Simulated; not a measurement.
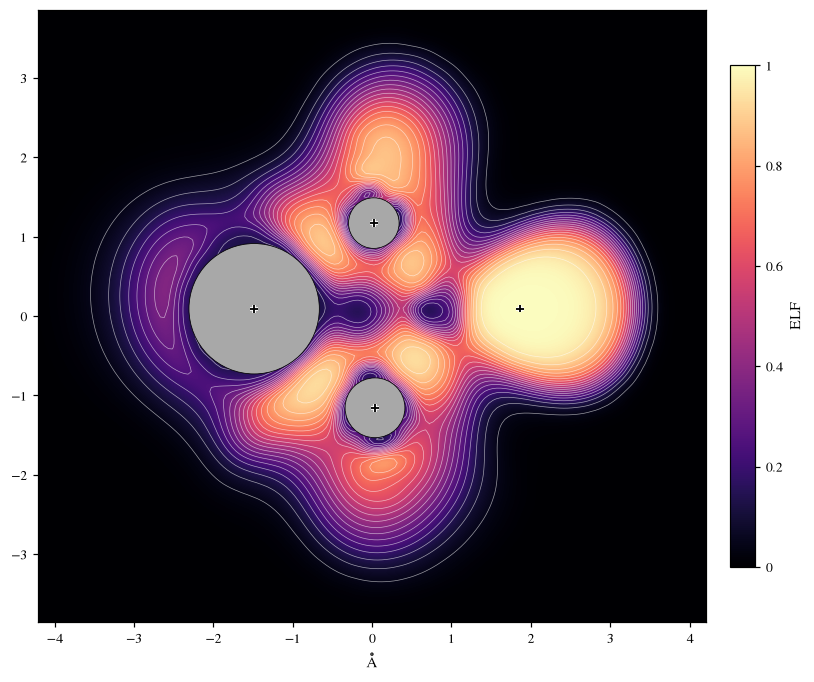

The ELF on a plane through atoms (crosses mark nuclei in the plane; grey discs cover the cores).

Theory: RKS PBE0-D4/def2-TZVPP.

Candidates:
A. C$_{2}$H$_{7}$GeN (SMILES C1[CH2][GeH2][NH]1)
B. CH$_{4}$BClFGa (SMILES FC[B](Cl)[GaH2])
C. CH$_{7}$NSiZn (SMILES C[SiH2][Zn][NH2])

Q: Which candidate gave the map?

A: Candidate A: C$_{2}$H$_{7}$GeN on the plane of atoms C2, Ge3 and N4, which holds C, Ge, N and H. Ge–N (1.85 Å): the ELF peaks at about 0.85 in the valence shell of N, 0.6 Å from its nucleus, and is about 0.45 at the midpoint. C–Ge (1.97 Å): the ELF peaks at about 0.90 in the valence shell of C, 0.7 Å from its nucleus, and is about 0.70 at the midpoint.

Cost: 3 timed runs behind this (PBE0-D4/def2-TZVPP single point; inputs of 9 to 11 atoms) took 1.5 to 7.5 s of wall time each, on 4 threads of Intel Xeon 6975P-C or Intel Xeon at 2.5 GHz. The hosts were shared, and the program was a development build.
